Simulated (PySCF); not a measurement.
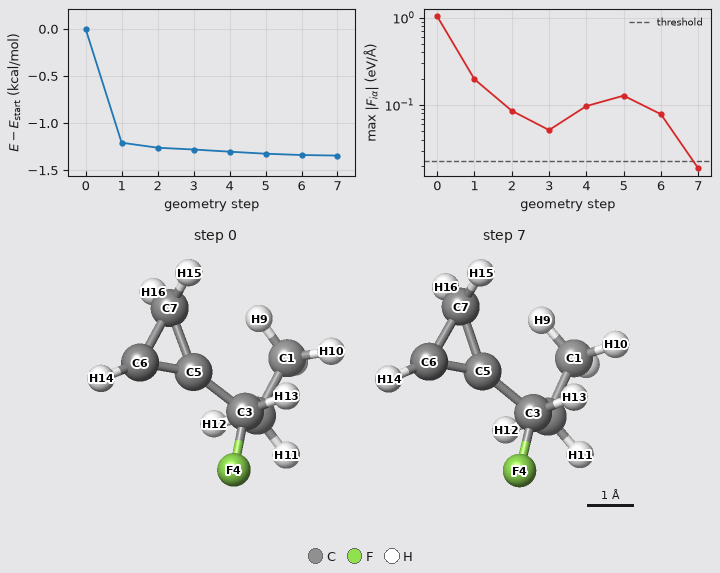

First and last geometry of a relaxation of C₆H₉F, with the history of the run. The picture is a ball-and-stick view, seen from a free direction.

The start comes from GFN2-xTB.

These are results of PySCF, PBE0-D3(BJ)/def2-SVP geometry optimisation, gas phase, not measurements. 

### Read the history and describe the run.

It converged. The energy falls by 1.34 kcal/mol in 7 geometry steps. Largest force component: 1 eV/Å at the start, 0.019 eV/Å at the end. The atom that moves furthest after the best rigid fit is an H atom (0.22 Å). Largest moves by element: H 0.22 Å, F 0.08 Å, C 0.08 Å. Near-neighbour distances that change, for instance: C–H 1.061 → 1.086 Å, C–H 1.085 → 1.103 Å, C–F 1.388 → 1.378 Å, C–C 1.533 → 1.523 Å. Among the angles between lasting bonds that change: C–C–C 111.8° → 113.9°, F–C–H 105.5° → 107.6°.

The PBE0-D3(BJ)/def2-SVP geometry optimisation behind this (16 atoms in its input) took 97 s of wall time on one thread (processor not recorded).
